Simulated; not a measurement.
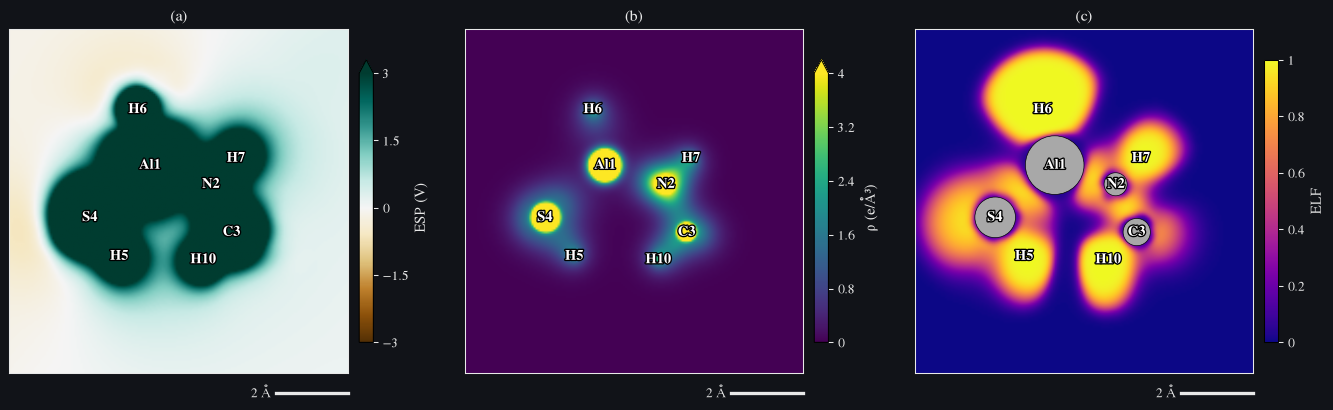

*CH6AlNS. (a) molecular electrostatic potential; (b) electron density; (c) ELF on the plane of atoms N2, Al1 and H6. Grey discs cover the atomic cores in the ELF map.*

The reactant side of a reaction path; geometry: PBE0-D4/def2-TZVP.

Method: RKS PBE0-D4/def2-TZVPP.

Input file:

```
crystal:
  periodic: [false, false, false]
  atoms:
    - {symbol: Al, position_ang: [-1.287383, 0.861234, 0.201192]}
    - {symbol: N, position_ang: [0.205971, 0.145292, 0.813469]}
    - {symbol: C, position_ang: [1.199335, -0.684402, 0.169870]}
    - {symbol: S, position_ang: [-1.923972, 0.563445, -1.871766]}
    - {symbol: H, position_ang: [-0.863634, -0.196592, -2.194753]}
    - {symbol: H, position_ang: [-2.179524, 1.733623, 1.163918]}
    - {symbol: H, position_ang: [0.438326, 0.324825, 1.779819]}
    - {symbol: H, position_ang: [2.190941, -0.217117, 0.161887]}
    - {symbol: H, position_ang: [1.295682, -1.665991, 0.648312]}
    - {symbol: H, position_ang: [0.924358, -0.864417, -0.871948]}
basis:
  gaussian: {orbitals: def2-TZVPP}
hamiltonian: {xc: pbe0, dispersion: d4}
output: {orbitals: {seedname: orbitals}}
```

Run with:

```sh
dft run in.yaml --threads 4 --pin off --events-out ev --progress --plain --max-ram 9574MiB
```

What do the fields say about this system?

Answer.
- Atoms in the plane: Al, N, C, S and H.
- C–N (1.45 Å): ρ at the midpoint is about 1.9 e/Å³; the ELF peaks at about 0.90 between the atoms (localised, covalent bonding).
- Al–N (1.77 Å): ρ at the midpoint is about 0.87 e/Å³; the ELF peaks at about 0.90 in the valence shell of N, 0.7 Å from its nucleus, and is about 0.65 at the midpoint.
- Al–S (2.19 Å): ρ is about 0.68 e/Å³ halfway; the ELF peaks at about 0.90 in the valence shell of S, 1.0 Å from its nucleus, and is about 0.90 at the midpoint.
- N–H (1.01 Å): the density is about 2.9 e/Å³ at the midpoint; the ELF climbs to about 1 towards the hydrogen, as it does in any bond to H: a covalent bond by its length.
- C–H (1.09 Å): ρ is about 2 e/Å³ halfway; the ELF climbs to about 1 towards the hydrogen; a covalent bond by its length.
- The ELF also peaks beside S4, away from the bonds: lone-pair regions.
- Outside the dense part of the molecule the potential is most negative (−0.6 V) near S4.

Run time: the PBE0-D4/def2-TZVPP run behind this (10 atoms in its input) took 2.2 s of wall time on 4 threads of Arm Neoverse V1. The host was shared with other jobs. The program was a development build.
